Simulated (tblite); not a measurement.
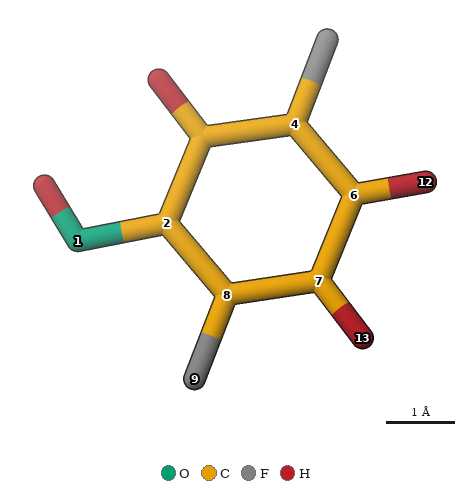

*The structure as given in the input (stick view, seen on its broad side; atoms are numbered from 1 in the order of the input).*

# Molecular dynamics of C6H4F2O (part 1 of 2)

System: C6H4F2O (2,5-difluorophenol).
Method: GFN2-xTB Langevin dynamics, gas phase (tblite 0.8.0).

### Output
```
t/fs     T/K   E - E0/eV
     0.0    299.5     0.0000
   525.0    439.7     0.2866
  1050.0    344.8     0.7150
  1575.0    402.8     0.3639
  2100.0    344.3     0.5455
  2625.0    343.1     0.7242
  3150.0    452.2     0.7414
  3675.0    270.6     0.5688
  4200.0    375.2     0.6369
  4725.0    271.4     0.5755
  5250.0    238.8     0.6627
  5775.0    457.8     0.6081
  6300.0    286.4     0.3567
  6825.0    299.3     0.6634
  7350.0    261.6     0.5867
  7875.0    358.9     0.4602
  8400.0    200.5     0.5972
  8925.0    327.7     0.5506
  9450.0    268.9     0.3613
  9975.0    368.1     0.4966
 10500.0    445.7     0.3310
 11025.0    368.8     0.4749
 11550.0    300.2     0.4317
 12075.0    296.2     0.8590
 12600.0    276.0     0.5210
```

### Trajectory as extended XYZ (Å, eV, eV/Å), 25 frames, from step=0 to step=8400
```
13
Properties=species:S:1:pos:R:3:forces:R:3 step=0 time_fs=0.0 energy=-772.96298 temperature=299.5
O     2.3406   -0.4046   -0.7725    0.0010  -0.0010   0.0000
C     1.0758   -0.1787   -0.3590    0.0010   0.0000   0.0040
C     0.2044   -1.2023   -0.0081    0.0000  -0.0020  -0.0010
C    -1.0796   -0.8960    0.4068    0.0010  -0.0010   0.0000
F    -1.9014   -1.9101    0.7389   -0.0010   0.0020   0.0010
C    -1.5393    0.4037    0.4902    0.0000  -0.0020  -0.0010
C    -0.6746    1.4282    0.1428   -0.0020  -0.0010  -0.0010
C     0.6083    1.1374   -0.2741    0.0000   0.0010   0.0000
F     1.4324    2.1475   -0.6080    0.0030   0.0000   0.0000
H     2.5285   -1.3511   -0.7815    0.0000   0.0030  -0.0010
H     0.5188   -2.2345   -0.0558    0.0000  -0.0020  -0.0020
H    -2.5457    0.6034    0.8174    0.0010   0.0020   0.0010
H    -0.9857    2.4591    0.1918   -0.0020   0.0000  -0.0010
13
Properties=species:S:1:pos:R:3:forces:R:3 step=350 time_fs=525.0 energy=-772.67635 temperature=439.7
O     1.5357    0.5170   -1.0259    1.9150   0.3040  -0.6410
C     0.5545    0.7212   -0.1796   -2.3960  -1.0360   0.1790
C    -0.4946   -0.2225   -0.1396   -0.0350  -0.2890   0.6710
C    -1.6106    0.0207    0.6258    0.0590   0.8250   0.0540
F    -2.5588   -0.9296    0.7476    0.0600   0.2000  -0.0900
C    -1.8021    1.2813    1.2237   -1.6880  -2.4240   0.3010
C    -0.8121    2.1731    1.2428    1.5290   2.0460  -0.0590
C     0.3568    1.8779    0.5572    0.7000   0.4250  -0.4860
F     1.3499    2.7876    0.4876    0.0590   0.3450   0.2540
H     1.5558   -0.3781   -1.3919   -0.2120   0.0710   0.1170
H    -0.4144   -1.2007   -0.5982    0.1710   0.1780  -0.1680
H    -2.7198    1.4210    1.7553   -0.3240   0.2030   0.1480
H    -0.9213    3.1740    1.7038    0.1630  -0.8480  -0.2790
13
Properties=species:S:1:pos:R:3:forces:R:3 step=700 time_fs=1050.0 energy=-772.24796 temperature=344.8
O     1.9201    0.6165    0.8751   -0.0020   0.2640  -0.1810
C     0.5822    0.8059    0.7735    1.3630  -2.9900   0.1920
C    -0.3363   -0.2244    0.7924   -0.1290  -1.1280   0.1530
C    -1.6725    0.1203    0.8050   -1.5650  -1.7710  -0.1960
F    -2.5384   -0.9643    0.6790    0.4740   0.8920   0.3980
C    -2.1944    1.3950    0.8788   -0.4210   0.6390  -0.4240
C    -1.2039    2.3790    0.7219   -3.3900   0.4050   0.4210
C     0.0976    2.0303    0.6209    0.2550   3.9760   0.2630
F     0.9883    3.0475    0.5563    0.1960   0.2390  -0.2190
H     2.1527   -0.1805    0.4057    0.2880  -0.5250   0.0300
H    -0.0389   -1.2996    0.8433   -0.3270   1.1080  -0.1380
H    -3.3048    1.7067    0.9619    2.0640  -0.9820  -0.1840
H    -1.6723    3.3719    0.7101    1.1940  -0.1290  -0.1150
13
Properties=species:S:1:pos:R:3:forces:R:3 step=1050 time_fs=1575.0 energy=-772.59904 temperature=402.8
O     2.1006   -0.1344    1.8305   -1.3670   0.7660  -0.6170
C     0.7509   -0.2558    1.6750    0.1090   2.3770  -1.4220
C    -0.0667   -1.2716    2.0686    0.7190  -0.8120   0.6770
C    -1.3983   -1.3640    1.6991    0.2860   0.3420  -0.7030
F    -1.9508   -2.5477    2.0380   -0.6390   0.3750  -0.1770
C    -2.0172   -0.3775    0.9133    0.9790  -0.4470   1.0300
C    -1.2511    0.7627    0.6438    1.0160  -1.4010   0.7210
C     0.0998    0.7957    0.9597    0.1140  -0.6830   0.3250
F     0.8196    1.8528    0.5285   -0.0900  -0.1370   0.2160
H     2.3948   -0.8156    2.3915    0.7490  -1.2830   1.0060
H     0.4142   -2.0487    2.6578   -0.4270  -0.1930  -0.0720
H    -3.0172   -0.5300    0.5809   -0.3990   0.2050  -0.0880
H    -1.5555    1.6478    0.1905   -1.0490   0.8910  -0.8940
13
Properties=species:S:1:pos:R:3:forces:R:3 step=1400 time_fs=2100.0 energy=-772.41746 temperature=344.3
O     1.8384   -0.1006    1.8451    0.4550  -1.0980   0.9380
C     0.5654   -0.5370    1.6450    0.4080   0.4870   0.3920
C     0.2331   -1.8646    1.6956    0.4470  -1.9020   0.0320
C    -1.0472   -2.2532    1.3859   -1.2750  -0.1060  -0.3370
F    -1.4057   -3.5744    1.3356    0.5120   0.6810   0.1790
C    -2.0372   -1.3429    1.0695    2.2520   1.9500   0.7040
C    -1.7836    0.0517    1.0828   -0.1320  -2.8280  -0.0410
C    -0.4988    0.3410    1.4044    0.9690   2.6190  -0.5830
F    -0.2660    1.6989    1.2912    0.6490  -0.5200   0.3990
H     2.3955   -0.8165    2.3123   -1.1140   1.2780  -1.0410
H     0.9262   -2.7026    1.8870   -0.0510   0.8380  -0.0160
H    -2.9618   -1.6484    0.8523   -3.2320  -1.3080  -0.8220
H    -2.5068    0.7941    0.7928    0.1120  -0.0920   0.1970
13
Properties=species:S:1:pos:R:3:forces:R:3 step=1750 time_fs=2625.0 energy=-772.23882 temperature=343.1
O     1.3399    0.8677    2.3435   -0.0920  -0.5770  -0.0580
C     0.4082   -0.1034    2.1263    0.7730   0.1150  -1.1490
C     0.6277   -1.5268    2.2516   -1.0360   3.9380  -0.4420
C    -0.5184   -2.2469    2.1313   -0.6690  -0.4160  -0.0740
F    -0.4824   -3.5144    2.5163    0.0490  -1.2420  -0.1850
C    -1.7243   -1.7233    1.7186   -1.4530  -0.5430  -0.4820
C    -1.8423   -0.3626    1.4675   -1.8690  -1.2830  -0.7480
C    -0.7564    0.4352    1.5457    0.4030  -0.1520   1.2940
F    -0.9058    1.7454    1.3041    0.4030   0.0780   0.1000
H     2.0583    0.4968    2.8413    0.7420  -0.1550   0.2820
H     1.6027   -1.8945    2.2455    1.0400  -0.6030   0.7750
H    -2.5978   -2.4000    1.4733    1.1620   0.8100   0.7680
H    -2.8279    0.0095    1.1722    0.5460   0.0300  -0.0810
13
Properties=species:S:1:pos:R:3:forces:R:3 step=2100 time_fs=3150.0 energy=-772.22154 temperature=452.2
O     1.0240    0.3258    0.8434    0.2170  -0.8680   0.1810
C     0.2506   -0.7842    1.1551    0.2230   1.2940   0.2790
C     0.6504   -2.1084    1.1676   -1.0360  -1.0500   1.1300
C    -0.2992   -3.0593    1.6761    0.2060   1.9780  -0.1420
F     0.1561   -4.3092    1.5826   -0.4380  -0.6270   0.3650
C    -1.5387   -2.7129    2.2944    1.4400  -0.9670  -0.3830
C    -1.8797   -1.3647    2.3569    1.8550  -0.6850  -2.2080
C    -1.0342   -0.4756    1.6062   -1.8470  -0.9240   2.3160
F    -1.4813    0.7856    1.7470    0.5420   0.5070  -0.6010
H     1.9376    0.2313    1.1757   -0.5080  -0.1650  -0.3970
H     1.6730   -2.4872    1.0274   -0.6830   0.4620  -0.3390
H    -2.0932   -3.5431    2.7689    0.2430   0.8010  -0.3400
H    -2.7798   -1.0230    2.8083   -0.2130   0.2440   0.1390
13
Properties=species:S:1:pos:R:3:forces:R:3 step=2450 time_fs=3675.0 energy=-772.39422 temperature=270.6
O     1.2946    0.2044    0.6614    0.4000  -0.3750  -0.4640
C     0.1249   -0.4740    0.6830    1.1260  -1.3020   0.3260
C     0.1510   -1.8581    0.7908   -2.1480  -1.7630   0.6100
C    -1.1110   -2.5291    0.8715    1.1060   1.8180  -0.0640
F    -1.1965   -3.8737    0.9615    0.2120   0.5300   0.1140
C    -2.2922   -1.7837    0.8275   -0.9240  -1.5510  -0.8420
C    -2.3609   -0.4366    0.5235    3.9180  -1.2380   1.0980
C    -1.0798    0.1538    0.5836   -1.7570   1.0880  -0.6770
F    -1.0259    1.4834    0.3986   -0.0920   0.5810  -0.0740
H     1.9618   -0.4618    0.3924   -0.0920   0.6940   0.3750
H     1.0212   -2.4758    0.9552    0.2170   0.3180  -0.3210
H    -3.1652   -2.4360    0.8431   -0.1730   0.4560   0.0360
H    -3.1366    0.1833    0.2685   -1.7930   0.7440  -0.1170
13
Properties=species:S:1:pos:R:3:forces:R:3 step=2800 time_fs=4200.0 energy=-772.32605 temperature=375.2
O    -0.5119    0.2576   -0.9904    0.3720   0.5550  -0.4620
C    -1.2031   -0.7454   -0.4553   -0.3180  -1.7040   0.4700
C    -0.8166   -2.1254   -0.4972   -2.4110   0.3590   0.5290
C    -1.7102   -3.1231   -0.0159    1.8810  -0.0710  -0.5520
F    -1.4416   -4.4710   -0.1669    0.1190   1.2910  -0.1650
C    -2.7498   -2.7791    0.7732   -2.3520  -0.9480   0.4040
C    -3.0279   -1.4533    0.9565   -0.6030   1.2120   1.2060
C    -2.3580   -0.4478    0.2888    0.0920  -0.1660   0.8460
F    -2.8125    0.8026    0.5931    0.6790  -0.2830  -0.6390
H    -0.0308    0.0130   -1.7898    0.1680  -0.1830   0.1430
H     0.0671   -2.4822   -0.9183    1.1770  -0.0480  -0.8300
H    -3.5337   -3.5034    1.0960    1.1470   0.3790   0.0370
H    -3.7012   -1.1170    1.7717    0.0490  -0.3920  -0.9860
13
Properties=species:S:1:pos:R:3:forces:R:3 step=3150 time_fs=4725.0 energy=-772.38749 temperature=271.4
O    -3.2963   -0.4535   -1.9442   -1.2790   1.2400   2.7560
C    -2.9661   -1.1630   -0.8330    0.9250  -1.3390  -1.2090
C    -2.1913   -2.3409   -0.9972   -1.1850   0.7480   2.7420
C    -2.1060   -3.1386    0.1569    0.9370  -1.4600  -1.0830
F    -1.4863   -4.3668    0.0479   -0.0760   0.7530  -0.2260
C    -2.6441   -2.8729    1.3733   -1.0150   2.7570  -1.3370
C    -3.3217   -1.6537    1.4844    0.3120  -1.0390   1.7610
C    -3.4244   -0.8410    0.4410   -0.8510   1.8600  -2.2370
F    -4.1064    0.3271    0.5311    0.0100  -0.0760   0.2400
H    -2.7726   -0.8056   -2.5967    1.5390  -0.9200  -2.6450
H    -1.6712   -2.6130   -1.8639    0.2430  -0.2760  -0.9910
H    -2.6486   -3.4131    2.2246    0.4370  -2.1160   1.9690
H    -3.7648   -1.3245    2.4068    0.0020  -0.1320   0.2590
13
Properties=species:S:1:pos:R:3:forces:R:3 step=3500 time_fs=5250.0 energy=-772.30026 temperature=238.8
O    -4.4664   -0.3600   -0.4225    1.3370   1.1730   0.9310
C    -3.3070   -0.9838   -0.0719   -0.7360  -1.5930  -0.0040
C    -3.1697   -2.3587   -0.5013    2.6880   2.4120   2.0550
C    -2.0650   -3.0793   -0.0552   -0.3230   1.1230   0.9780
F    -2.0446   -4.3560   -0.3920    0.4210  -0.9930  -0.3510
C    -1.1695   -2.5677    0.8959    0.5340  -2.8420  -0.4370
C    -1.4164   -1.3149    1.3228    2.4340   1.1620   2.2350
C    -2.3924   -0.4890    0.8851   -1.7250   0.1470  -0.8440
F    -2.5080    0.6854    1.5587   -0.3300  -0.1930  -0.7600
H    -4.9412   -0.9461   -0.9728   -0.9130  -0.7700  -0.9270
H    -3.7512   -2.9164   -1.1336   -1.7560  -0.4240  -1.3780
H    -0.3909   -3.2698    1.3538   -1.1070   1.2840  -0.7820
H    -0.7698   -0.8751    2.1261   -0.5240  -0.4860  -0.7160
13
Properties=species:S:1:pos:R:3:forces:R:3 step=3850 time_fs=5775.0 energy=-772.35484 temperature=457.8
O    -5.2898   -1.0056   -0.3794   -2.3510  -1.6300  -0.1240
C    -4.0480   -1.2593    0.0094   -0.2090   1.4050   0.9660
C    -3.6263   -2.5415    0.0692    0.7800  -1.6630  -0.1360
C    -2.3195   -2.7884    0.3081    3.8330  -0.8740   0.4070
F    -1.7878   -4.1039    0.2422   -1.0880   1.6270   0.0940
C    -1.3354   -1.7913    0.5516   -0.7840  -0.1670  -0.2490
C    -1.8137   -0.4803    0.6908   -0.4460  -0.9310  -0.3350
C    -3.1831   -0.2700    0.5143    0.0420   0.8550  -0.5070
F    -3.6777    1.0004    0.6840    0.3590  -0.7410  -0.2060
H    -5.8385   -1.9137   -0.4277    1.4520   2.4530   0.0010
H    -4.2496   -3.3758   -0.1397   -0.5770  -0.4060  -0.2520
H    -0.2620   -2.0511    0.5708   -0.9570   0.2010   0.1650
H    -1.1682    0.3645    0.8716   -0.0530  -0.1280   0.1770
13
Properties=species:S:1:pos:R:3:forces:R:3 step=4200 time_fs=6300.0 energy=-772.60629 temperature=286.4
O    -5.5330   -0.4838   -1.0487   -1.1170  -0.5250   0.8890
C    -4.2601   -0.9503   -1.0261   -1.5390  -0.2760   0.6970
C    -3.9144   -2.0525   -0.2741    2.1490   0.0550   0.1340
C    -2.5683   -2.4753   -0.2255   -1.6350   0.0530   0.0420
F    -2.2993   -3.5432    0.5591    0.1680   0.2870  -0.1440
C    -1.5930   -1.8937   -1.0108   -0.6660  -0.0470   0.0980
C    -1.9599   -0.8174   -1.7860   -1.0820   0.9440  -1.4390
C    -3.3017   -0.3352   -1.7693    2.4100   0.0440  -0.5270
F    -3.5960    0.7873   -2.4412    0.0690  -0.0070  -0.2940
H    -6.1741   -0.9715   -0.4260    1.4490   0.7050  -1.0960
H    -4.6110   -2.4195    0.4128   -0.8330  -0.8640   0.6650
H    -0.6259   -2.3176   -0.9601    0.7920  -0.0490  -0.2170
H    -1.3433   -0.3752   -2.6027   -0.1660  -0.3190   1.1930
13
Properties=species:S:1:pos:R:3:forces:R:3 step=4550 time_fs=6825.0 energy=-772.29962 temperature=299.3
O    -6.3059   -1.8216   -1.9364    0.9820   0.4200   1.5900
C    -4.8831   -1.9374   -2.0450   -3.3900  -0.4140   0.8480
C    -4.1973   -2.6549   -1.1134    1.4490  -0.0800  -0.2580
C    -2.8553   -2.9933   -1.2928   -1.9650   0.2620   0.2950
F    -2.2493   -3.7296   -0.3730    0.4060  -0.2620   0.2470
C    -2.3060   -2.6308   -2.4697    3.4770  -1.0120  -0.5090
C    -2.9436   -1.8834   -3.4059   -0.3170   0.7480  -0.7600
C    -4.2581   -1.5449   -3.1965   -0.3750   0.5990  -0.9640
F    -5.0063   -0.9037   -4.1132    0.4070   0.1380  -0.1810
H    -6.6986   -1.8070   -0.9735    1.4820  -0.2050  -2.2380
H    -4.7009   -3.0451   -0.3115   -1.0610  -0.6770   1.9600
H    -1.2737   -2.9990   -2.6983   -0.8290   0.5120   0.2660
H    -2.3816   -1.5544   -4.2611   -0.2670  -0.0290  -0.2960
13
Properties=species:S:1:pos:R:3:forces:R:3 step=4900 time_fs=7350.0 energy=-772.37632 temperature=261.6
O    -7.1280   -2.8517   -1.5919    1.9290  -0.2260   1.2850
C    -5.7577   -2.8373   -1.8824   -1.7410  -0.1990  -2.0060
C    -4.7595   -2.8149   -0.9500   -0.7050  -0.8540   1.3980
C    -3.4375   -2.6609   -1.3400    0.1060   0.1280   2.9810
F    -2.5156   -2.5563   -0.3188   -0.4760  -0.2790  -0.7060
C    -3.0618   -2.5227   -2.6047   -0.6210  -0.1760  -2.7960
C    -4.0446   -2.5991   -3.6329   -0.0440  -0.8340   2.0300
C    -5.3577   -2.8655   -3.2684   -0.7530   1.3330  -0.5830
F    -6.3279   -2.8781   -4.2849    1.2120  -0.1820   1.5050
H    -7.2293   -2.8677   -0.5904    0.0840   0.0130  -1.5520
H    -5.0561   -3.1171    0.0832    0.5900   0.8320  -0.6890
H    -2.0556   -2.4877   -2.9313    0.7480   0.3400   0.1090
H    -3.6405   -2.6161   -4.6055   -0.3290   0.1040  -0.9750
```

Cost: the tblite run behind this (13 atoms in its input) needed 50 s of wall time on one thread of AMD EPYC 7B13, with a peak memory of 0.5 GiB. The host was shared with other jobs.
